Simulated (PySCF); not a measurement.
C$_{3}$H$_{6}$F$_{2}$O$_{2}$S

Input

```
{"job": {"kind": "nmr", "xc": "PBE0", "basis": "pcSseg-1"}, "charge": 0, "multiplicity": 1}
C      2.271126     0.703200     0.287653
O      1.003672     0.259830     0.716156
S      0.523496    -1.212890     0.105153
O      0.595986    -1.144512    -1.335889
C     -1.292715    -0.786534     0.489751
C     -1.791687     0.343631    -0.361999
F     -1.401774    -0.551205     1.819096
F     -1.977639    -1.944566     0.268898
H      2.327110     1.766119     0.518184
H      3.070789     0.172381     0.810276
H      2.377243     0.554798    -0.790488
H     -2.875313     0.422210    -0.302382
H     -1.336584     1.267774    -0.015532
H     -1.494389     0.149293    -1.390968
```

Launched as:

```sh
OMP_NUM_THREADS=1 python probes_run.py task.json out
```

Geometry: GFN2-xTB.

The calculation used PBE0/pcSseg-1, SCF density, gas phase, non-relativistic in PySCF 2.14.0.

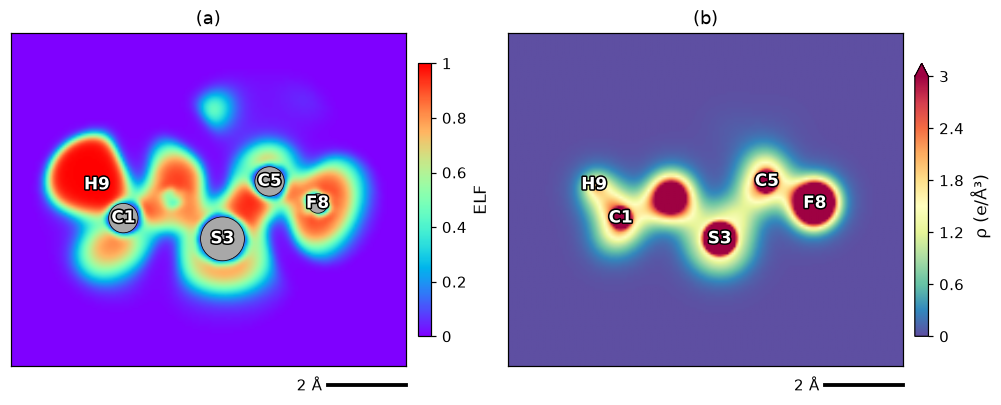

Figure 1. (a) electron localisation function; (b) electron density on the plane of atoms S3, C5 and F8. Grey discs cover the atomic cores in the ELF map.

**Read the bonding off the picture.**

Atoms in the plane: C, S, F and H.
C–F (1.36 Å): ρ at the midpoint is about 2.2 e/Å³, with its minimum of 1.8 e/Å³ about 0.5 Å from C; the ELF peaks at about 0.85 between the atoms, as expected for a polar covalent bond.
C–S (1.90 Å): ρ at the midpoint is about 1.2 e/Å³; the ELF peaks at about 0.95 between the atoms: localised, covalent bonding.
C–H (1.09 Å): the density is about 2 e/Å³ at the midpoint; the ELF climbs to about 1 towards the hydrogen, as it does in any bond to H: an ordinary covalent bond to hydrogen.
The ELF also peaks beside F8 and O2, away from the bonds: lone-pair regions.

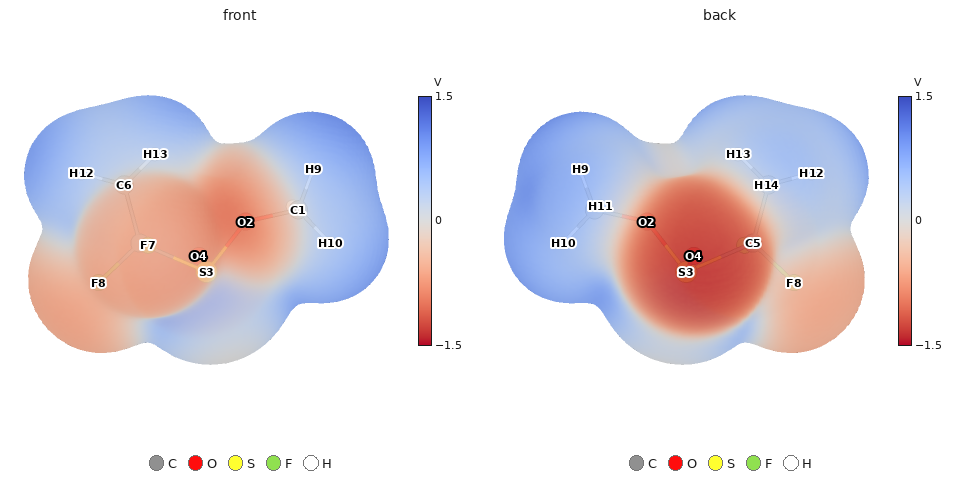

Figure 2. The electrostatic potential painted on the density surface at 0.001 e/bohr³, seen from the front and from behind; the colour scale runs from red (negative) to blue (positive).

**Where is the surface potential most negative and most positive?**

The most negative region (about −1.3 V) lies over O4, the most positive (about +0.9 V) over C1 and H9. O4 is a likely acceptor of a hydrogen bond.

Timing: the PBE0/pcSseg-1 NMR shielding run behind this (14 atoms in its input) needed 46 s on one thread (processor not recorded).
